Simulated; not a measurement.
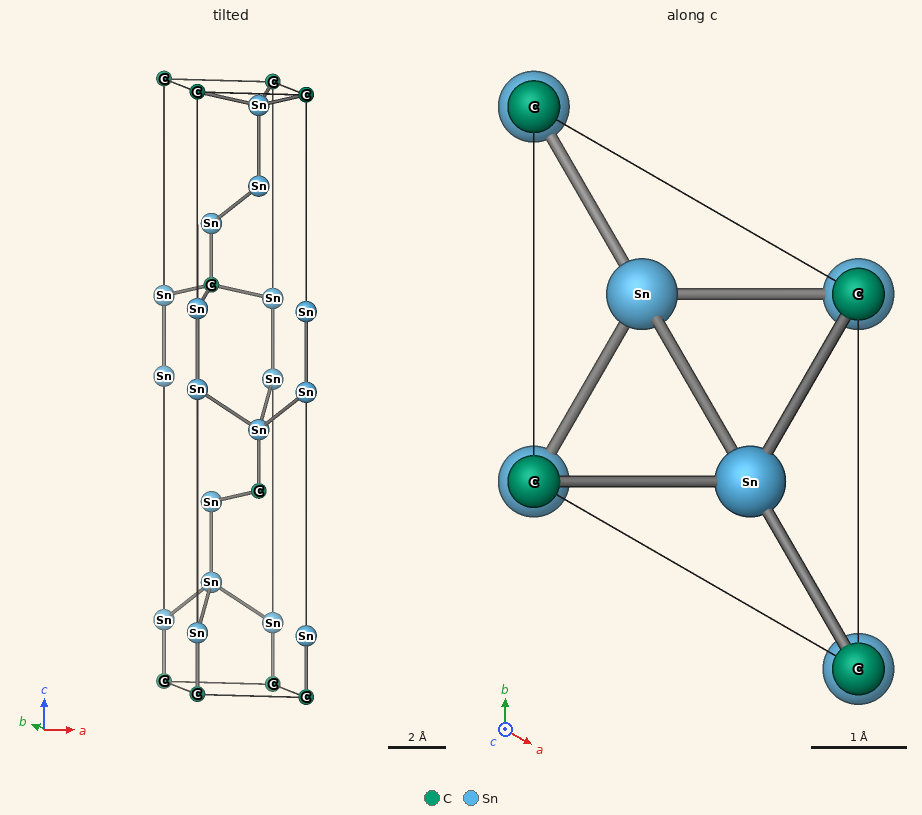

An orthographic ball-and-stick view of the structure, slightly off an axis and along the c axis. The edges of the conventional unit cell are marked.

Sn3C, space group R3m (No. 160), a = 3.978 Å, b = 3.978 Å, c = 21.678 Å, α = 90.00°, β = 90.00°, γ = 120.00°. Provenance: a structure type filled with these elements by a generator (whether the compound takes this form wasn't checked). Earlier steps of the study, as a rule a relaxation of our own, may have changed the cell and positions, so they can lie some per cent off the listed ones. It was run through an electronic-structure code as a DFT input.

This one geometry was computed with an electronic-structure code (DFT, plane waves, PAW) at three levels of theory: r2SCAN, PBE and PBE with spin-orbit coupling. It was relaxed beforehand with r2SCAN.

Which level gives the highest pressure at this volume, and what does that say about its equilibrium volume?

Answer. Highest: PBE (1.8 GPa) and PBE with spin-orbit coupling (1.8 GPa), which points to the largest equilibrium volume. Lowest, with the smallest volume: r2SCAN (0.0 GPa). Levels within 0.5 GPa of each other can't be told apart.

How does the band gap change with the level of theory?

Answer. All levels give a metal.

Collect the results in a table.

Answer.
| level | cutoff (eV) | k-mesh of the run's cell | gap (eV) | pressure (GPa) |
| --- | --- | --- | --- | --- |
| r2SCAN | 500 | 8×8×8 | metal | 0.0 |
| PBE | 420 | 8×8×8 | metal | 1.8 |
| PBE with spin-orbit coupling | 420 | 8×8×8 | metal | 1.8 |

Gaps are taken on the k-mesh, the band path or extra points of each run.

Timing: 3 timed runs behind this (inputs of 4 atoms) took 5.9 to 30 s of wall time each, on 2 threads of Intel Xeon 6975P-C (Granite Rapids). For example: PBE band structure, 5.9 s; r2SCAN single point, 13 s. Launch command: `dft run input.yaml --threads 2 --pin off --max-ram 2211MiB --backend cpu --events-out ev --progress --plain --runs-dir out`. This isn't a like-for-like benchmark. The hosts were shared with other jobs. The program was a development build.
